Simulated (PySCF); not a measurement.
Frequency calculation, with input and output: CH4GeO2

- system: CH4GeO2
- method: PBE0-D3(BJ)/def2-SVPD harmonic vibrations by differences of gradients, gas phase (PySCF 2.14.0)

The geometry comes from this level: PBE0-D3(BJ)/def2-SVPD.

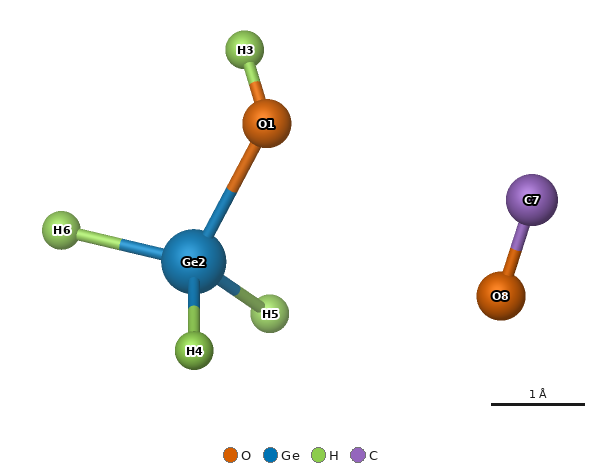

The structure (ball-and-stick view, seen at a tilt; atoms are numbered from 1 in the order of the input). Sticks mark near contacts.

Input:
```
{"job": {"kind": "irdft", "xc": "PBE0", "basis": "def2-SVPD", "disp": "d3bj", "grid": 2}, "charge": 0, "multiplicity": 1, "parts": [{"atoms": "0-5", "charge": 0, "multiplicity": 1}, {"atoms": "6-7", "charge": 0, "multiplicity": 1}]}
O      0.224362     1.068197     0.419757
Ge    -0.040542    -0.642888    -0.061482
H     -0.267918     1.705400    -0.103728
H      0.289175    -1.454327     1.194744
H      0.907967    -0.996028    -1.220630
H     -1.508039    -0.823448    -0.492589
C      3.210893     1.293517     1.312658
O      3.231470     0.184335     1.099429
```

The first line tells a small driver script what to run in PySCF; the rest is the geometry in Å.

Command:
```bash
OMP_NUM_THREADS=1 python <driver script> task.json out
```

Log:
```
coarse grid: 32848 points
cycle   1  E = -2266.9346712144  dE = -4.154e-01  |g| = 9.203e-01  |ddm| = 2.913e+00
cycle   2  E = -2266.4625693578  dE =  4.721e-01  |g| = 1.805e+00  |ddm| = 1.869e+00
cycle   3  E = -2267.0810119793  dE = -6.184e-01  |g| = 1.753e-01  |ddm| = 1.284e+00
cycle   4  E = -2267.0848010584  dE = -3.789e-03  |g| = 8.353e-02  |ddm| = 1.548e-01
cycle   5  E = -2267.0858615610  dE = -1.061e-03  |g| = 3.215e-02  |ddm| = 7.679e-02
cycle   6  E = -2267.0860372701  dE = -1.757e-04  |g| = 2.969e-03  |ddm| = 2.232e-02
cycle   7  E = -2267.0860390125  dE = -1.742e-06  |g| = 3.735e-04  |ddm| = 3.128e-03
final grid: 68152 points
cycle   8  E = -2267.0860041462  dE = -2.296e-09  |g| = 4.674e-04  |ddm| = 1.602e-03
cycle   9  E = -2267.0860040631  dE =  8.310e-08  |g| = 8.125e-04  |ddm| = 9.180e-04
cycle  10  E = -2267.0860041849  dE = -1.218e-07  |g| = 9.541e-05  |ddm| = 5.729e-04
cycle  11  E = -2267.0860041864  dE = -1.483e-09  |g| = 2.786e-05  |ddm| = 7.478e-05
cycle  12  E = -2267.0860041865  dE = -1.482e-10  |g| = 5.662e-06  |ddm| = 2.176e-05
```

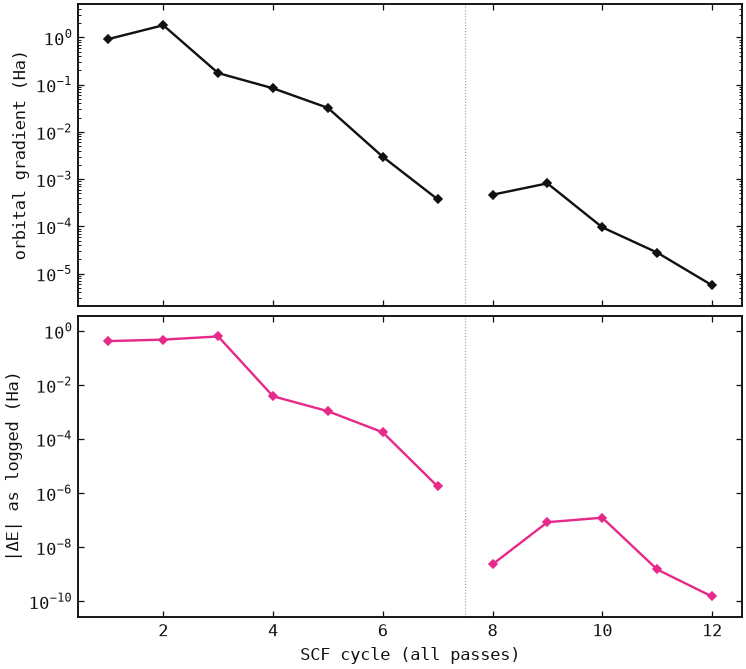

Convergence of the self-consistent field: orbital gradient and size of the energy change against the SCF cycle. The dotted line marks the change from a coarse to the final integration grid. The first 7 cycles use a coarse grid, the final grid takes over at cycle 8, and the field converges after 12 cycles in all.

```
converged SCF energy = -2267.0860041865

mode    cm-1     km/mol
  1      10.5     11.79
  2      34.6      1.17
  3      53.0     39.03
  4      74.6      0.95
  5      80.8     14.43
  6     114.0     33.24
  7     607.6     42.72
  8     633.3     31.22
  9     681.6    114.35
 10     864.1     63.01
 11     875.0     50.26
 12     881.6     56.06
 13     918.7     91.17
 14    2151.1    108.12
 15    2158.0    103.97
 16    2197.5     80.92
 17    2255.3     82.59
 18    3934.0     82.88
```

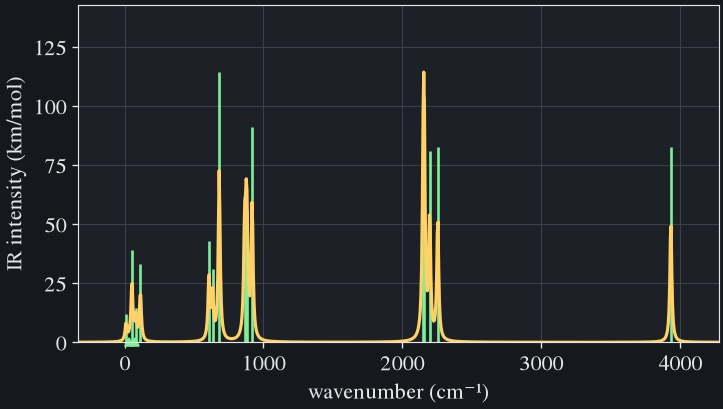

Harmonic infrared spectrum, unscaled: sticks (degenerate modes added up, dark ones marked on the axis) with a Lorentzian envelope of 16 cm⁻¹ full width, scaled to the tallest stick. 18 modes from 10 to 3934 cm⁻¹, none imaginary. The strongest line is at 682 cm⁻¹ (114 km/mol).

Summary:

- outcome: converged
- total energy: −2267.086004 hartree
- hardware: 1 CPU thread, shared host
- wall time: 6.2 min
- peak memory: 0.66 GiB

Hardware used: one thread of Intel Xeon 6975P-C. The machine was shared with other jobs.
